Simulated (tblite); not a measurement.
**Geometry relaxation of C6H18O8P2Zn (charge +2) (part 1 of 2)**

- system: C6H18O8P2Zn, charge +2
- method: GFN2-xTB geometry optimisation, gas phase (tblite 0.8.0)

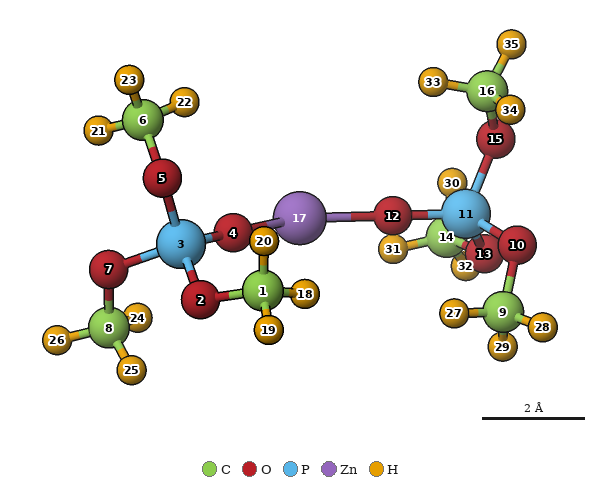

Fig. 1: The starting structure (ball-and-stick view, seen at a tilt; atoms are numbered from 1 in the order of the input). Sticks mark near contacts. Bond lengths as drawn: C–H 1.08 to 1.10 Å, C–O 1.41 to 1.42 Å, O–P 1.49 to 1.62 Å and O–Zn 1.90 to 1.91 Å.

Results in brief

| quantity | value |
| --- | --- |
| outcome | converged |
| total energy | −1619.8890 eV |
| HOMO | −18.90 eV |
| LUMO | −14.77 eV |
| point group | C1 |
| hardware | 1 CPU thread, shared host |
| wall time | 5.7 s |
| peak memory | 0.18 GiB |

The bonding changed during the run.

Input file
```
{"job": {"kind": "relax", "xc": "GFN2-xTB", "basis": "xTB"}, "charge": 2, "multiplicity": 1}
C     -1.811300     1.495700    -3.802800
O     -0.540000     2.096400    -3.761400
P      0.015500     2.500000    -2.295200
O      0.005000     1.404300    -1.290800
O     -0.883800     3.784800    -1.908600
C     -0.627200     4.377900    -0.659000
O      1.456800     3.139400    -2.611300
C      2.476900     2.234300    -2.980600
C     -2.146900    -3.769700    -1.084000
O     -2.556400    -3.492100     0.242700
P     -1.448900    -2.828200     1.201600
O     -0.811900    -1.583600     0.673400
O     -0.435600    -4.042200     1.500400
C      0.670900    -3.756100     2.329500
O     -2.230100    -2.648100     2.601200
C     -3.208600    -1.635800     2.657700
Zn     0.000400     0.001900     0.000900
H     -1.808300     0.542100    -3.264800
H     -2.079100     1.312400    -4.843100
H     -2.560800     2.165600    -3.360900
H      0.418400     4.698800    -0.591100
H     -0.848600     3.672300     0.146300
H     -1.262600     5.260000    -0.536400
H      2.674400     1.533000    -2.164200
H      2.178600     1.677900    -3.874800
H      3.377000     2.795100    -3.199700
H     -1.895500    -2.836200    -1.601700
H     -2.977900    -4.249300    -1.608500
H     -1.288300    -4.441500    -1.088700
H      0.324900    -3.396500     3.309100
H      1.313700    -3.003100     1.863500
H      1.245200    -4.670000     2.478400
H     -2.741800    -0.658200     2.502200
H     -3.967700    -1.805300     1.890300
H     -3.681500    -1.653900     3.631700
```

The first line tells a small driver script what to run in tblite; the rest is the geometry in Å.

Command:
```bash
OMP_NUM_THREADS=1 python <driver script> task.json out
```

Log
```
step      E/eV     max force
  0   -1617.34894    5.740
  1   -1618.08485    0.780
  2   -1618.14536    0.545
  3   -1618.22962    0.596
  4   -1618.28554    0.528
  5   -1618.34108    0.793
  6   -1618.41278    0.819
  7   -1618.50529    0.659
  8   -1618.58774    0.681
  9   -1618.65239    0.493
 10   -1618.69523    0.323
 11   -1618.71439    0.239
 12   -1618.72793    0.193
 13   -1618.74068    0.219
 14   -1618.74986    0.170
 15   -1618.75539    0.127
 16   -1618.75905    0.135
 17   -1618.76207    0.136
 18   -1618.76501    0.123
 19   -1618.76842    0.133
 20   -1618.77193    0.140
 21   -1618.77559    0.142
 22   -1618.78047    0.155
 23   -1618.78771    0.165
 24   -1618.79706    0.183
 25   -1618.80634    0.165
 26   -1618.81303    0.109
 27   -1618.81658    0.113
 28   -1618.81922    0.108
 29   -1618.82156    0.089
 30   -1618.82248    0.082
 31   -1618.82446    0.072
 32   -1618.82608    0.096
 33   -1618.82900    0.102
 34   -1618.83097    0.080
 35   -1618.83235    0.084
 36   -1618.83361    0.087
 37   -1618.83553    0.091
 38   -1618.83808    0.103
 39   -1618.84101    0.099
 40   -1618.84402    0.098
 41   -1618.84750    0.113
 42   -1618.85209    0.122
 43   -1618.85742    0.134
 44   -1618.86172    0.104
 45   -1618.86445    0.110
 46   -1618.86603    0.077
 47   -1618.86740    0.073
 48   -1618.86875    0.070
 49   -1618.87007    0.081
 50   -1618.87144    0.068
 51   -1618.87303    0.088
 52   -1618.87505    0.095
 53   -1618.87752    0.098
 54   -1618.88036    0.122
 55   -1618.88323    0.096
 56   -1618.88566    0.081
 57   -1618.88735    0.057
 58   -1618.88843    0.072
 59   -1618.88918    0.058
 60   -1618.88971    0.041
 61   -1618.89017    0.042
 62   -1618.89071    0.043
 63   -1618.89148    0.058
 64   -1618.89216    0.051
 65   -1618.89302    0.058
 66   -1618.89416    0.085
 67   -1618.89586    0.098
 68   -1618.89805    0.097
 69   -1618.90047    0.095
 70   -1618.90287    0.097
 71   -1618.90533    0.098
 72   -1618.90797    0.104
 73   -1618.91049    0.101
 74   -1618.91268    0.114
 75   -1618.91482    0.119
 76   -1618.91726    0.117
 77   -1618.92018    0.105
 78   -1618.92317    0.091
 79   -1618.92562    0.064
 80   -1618.92677    0.105
 81   -1618.92839    0.080
 82   -1618.92936    0.062
 83   -1618.93081    0.050
 84   -1618.93136    0.049
 85   -1618.93272    0.052
 86   -1618.93387    0.059
 87   -1618.93553    0.080
 88   -1618.93735    0.089
 89   -1618.93940    0.085
 90   -1618.94119    0.070
 91   -1618.94268    0.078
 92   -1618.94402    0.074
 93   -1618.94563    0.113
 94   -1618.94802    0.097
 95   -1618.95222    0.094
 96   -1618.95685    0.119
 97   -1618.96020    0.133
 98   -1618.96344    0.112
 99   -1618.96533    0.082
100   -1618.96672    0.072
101   -1618.96811    0.070
102   -1618.96957    0.078
103   -1618.97087    0.062
104   -1618.97186    0.062
105   -1618.97261    0.069
106   -1618.97327    0.064
107   -1618.97397    0.050
108   -1618.97473    0.053
109   -1618.97551    0.050
110   -1618.97629    0.051
111   -1618.97707    0.054
112   -1618.97783    0.072
113   -1618.97854    0.063
114   -1618.97920    0.052
115   -1618.97982    0.060
116   -1618.98044    0.055
117   -1618.98108    0.050
118   -1618.98172    0.052
119   -1618.98245    0.059
120   -1618.98337    0.062
121   -1618.98464    0.072
122   -1618.98640    0.083
123   -1618.98874    0.109
124   -1618.99163    0.103
125   -1618.99495    0.112
126   -1618.99882    0.120
127   -1619.00329    0.160
128   -1619.00695    0.254
129   -1619.00740    0.398
130   -1619.01715    0.178
131   -1619.02252    0.113
132   -1619.03059    0.354
133   -1619.03706    0.182
134   -1619.04371    0.185
135   -1619.05084    0.380
136   -1619.06074    0.248
137   -1619.07109    0.200
138   -1619.08134    0.392
139   -1619.09872    0.229
140   -1619.11197    0.340
141   -1619.13356    0.358
142   -1619.15246    0.280
143   -1619.17664    0.308
144   -1619.18324    0.326
145   -1619.19924    0.337
146   -1619.21292    0.224
147   -1619.22778    0.207
148   -1619.24080    0.321
149   -1619.25748    0.306
150   -1619.27830    0.291
151   -1619.32020    0.500
152   -1619.31856    0.804
153   -1619.37450    0.427
154   -1619.39658    0.418
155   -1619.43867    0.357
156   -1619.50115    0.474
157   -1619.52654    0.473
158   -1619.54213    0.623
159   -1619.58837    0.387
160   -1619.60494    0.319
161   -1619.62324    0.205
162   -1619.64056    0.207
163   -1619.65287    0.211
164   -1619.66498    0.220
165   -1619.67585    0.235
166   -1619.68685    0.265
167   -1619.69985    0.212
168   -1619.71113    0.176
169   -1619.72001    0.171
170   -1619.72750    0.162
171   -1619.73453    0.140
172   -1619.74137    0.138
173   -1619.74678    0.107
174   -1619.75041    0.094
175   -1619.75295    0.087
176   -1619.75507    0.068
177   -1619.75755    0.068
178   -1619.75888    0.068
179   -1619.76008    0.058
180   -1619.76126    0.056
181   -1619.76266    0.060
182   -1619.76421    0.077
183   -1619.76592    0.099
184   -1619.76771    0.099
185   -1619.76958    0.080
186   -1619.77156    0.084
187   -1619.77377    0.088
188   -1619.77619    0.092
189   -1619.77900    0.111
190   -1619.78253    0.108
191   -1619.78769    0.129
192   -1619.79435    0.156
193   -1619.80213    0.176
194   -1619.80890    0.153
195   -1619.81493    0.171
196   -1619.81966    0.119
197   -1619.82416    0.092
198   -1619.82680    0.096
199   -1619.82981    0.101
200   -1619.83220    0.076
201   -1619.83439    0.062
202   -1619.83600    0.070
203   -1619.83741    0.083
204   -1619.83875    0.086
205   -1619.84027    0.074
206   -1619.84187    0.076
207   -1619.84346    0.078
208   -1619.84513    0.068
209   -1619.84668    0.079
210   -1619.84810    0.086
211   -1619.84944    0.071
212   -1619.85077    0.073
213   -1619.85191    0.045
214   -1619.85282    0.051
215   -1619.85349    0.054
216   -1619.85420    0.053
217   -1619.85487    0.053
218   -1619.85566    0.060
219   -1619.85650    0.049
220   -1619.85734    0.048
221   -1619.85812    0.046
222   -1619.85896    0.049
223   -1619.85986    0.054
224   -1619.86086    0.062
225   -1619.86187    0.056
226   -1619.86287    0.058
227   -1619.86381    0.048
228   -1619.86470    0.062
229   -1619.86549    0.055
230   -1619.86627    0.064
231   -1619.86716    0.057
232   -1619.86822    0.049
233   -1619.86907    0.049
234   -1619.87012    0.050
235   -1619.87113    0.054
236   -1619.87226    0.063
237   -1619.87343    0.059
238   -1619.87438    0.070
239   -1619.87490    0.095
240   -1619.87612    0.061
241   -1619.87707    0.044
242   -1619.87825    0.067
243   -1619.87946    0.080
244   -1619.88071    0.077
245   -1619.88168    0.101
246   -1619.88255    0.064
247   -1619.88341    0.062
248   -1619.88433    0.050
249   -1619.88507    0.048
250   -1619.88570    0.039
251   -1619.88629    0.046
252   -1619.88696    0.041
253   -1619.88751    0.037
254   -1619.88795    0.041
255   -1619.88833    0.040
256   -1619.88863    0.030
257   -1619.88885    0.022
258   -1619.88904    0.018
```

Trajectory as extended XYZ (Å, eV, eV/Å), 6 of the 24 frames kept, from step=0 to step=258
```
35
Properties=species:S:1:pos:R:3:forces:R:3 step=0 energy=-1617.34894
C    -1.8113    1.4957   -3.8028   -0.8450  -0.0300   0.0290
O    -0.5400    2.0964   -3.7614    0.8150  -0.1630   1.9340
P     0.0155    2.5000   -2.2952    0.1710   4.3590  -3.7310
O     0.0050    1.4043   -1.2908   -0.1580  -1.6730   1.3740
O    -0.8838    3.7848   -1.9086    0.6820  -1.9200  -0.2470
C    -0.6272    4.3779   -0.6590    0.3040   0.5390   0.7220
O     1.4568    3.1394   -2.6113   -1.5920  -0.8700   0.8790
C     2.4769    2.2343   -2.9806    0.2960  -0.6440  -0.2940
C    -2.1469   -3.7697   -1.0840    0.0320  -0.1640  -0.5400
O    -2.5564   -3.4921    0.2427    1.2430   1.2790   0.5850
P    -1.4489   -2.8282    1.2016   -1.9960  -4.3820   2.2610
O    -0.8119   -1.5836    0.6734    0.6530   1.5390  -0.7780
O    -0.4356   -4.0422    1.5004   -0.8960   1.6150  -0.8380
C     0.6709   -3.7561    2.3295    0.4550   0.2240   0.7170
O    -2.2301   -2.6481    2.6012    1.2860   0.1470  -1.5420
C    -3.2086   -1.6358    2.6577   -0.4740   0.4900  -0.2850
Zn    0.0004    0.0019    0.0009   -0.1550  -0.0610  -0.1350
H    -1.8083    0.5421   -3.2648   -0.0580  -0.0120  -0.0720
H    -2.0791    1.3124   -4.8431    0.1860   0.0400  -0.1200
H    -2.5608    2.1656   -3.3609    0.0630  -0.1560  -0.0790
H     0.4184    4.6988   -0.5911   -0.1030  -0.0390   0.0340
H    -0.8486    3.6723    0.1463   -0.0100   0.1090   0.0820
H    -1.2626    5.2600   -0.5364   -0.0930  -0.1340  -0.2380
H     2.6744    1.5330   -2.1642    0.1220   0.0270  -0.0890
H     2.1786    1.6779   -3.8748    0.0970   0.0170   0.0510
H     3.3770    2.7951   -3.1997    0.1080   0.2860   0.0300
H    -1.8955   -2.8362   -1.6017   -0.0260  -0.1310  -0.0620
H    -2.9779   -4.2493   -1.6085   -0.0630   0.0450   0.1860
H    -1.2883   -4.4415   -1.0887    0.0160  -0.0170  -0.0370
H     0.3249   -3.3965    3.3091    0.1460  -0.0530  -0.1800
H     1.3137   -3.0031    1.8635    0.0350  -0.0890   0.1060
H     1.2452   -4.6700    2.4784   -0.1090  -0.1330  -0.1490
H    -2.7418   -0.6582    2.5022   -0.1350   0.0490   0.0830
H    -3.9677   -1.8053    1.8903   -0.0430   0.0630   0.0480
H    -3.6815   -1.6539    3.6317    0.0460  -0.1540   0.2940
```

Hardware: one thread of Arm Neoverse V1. The machine was shared with other jobs.
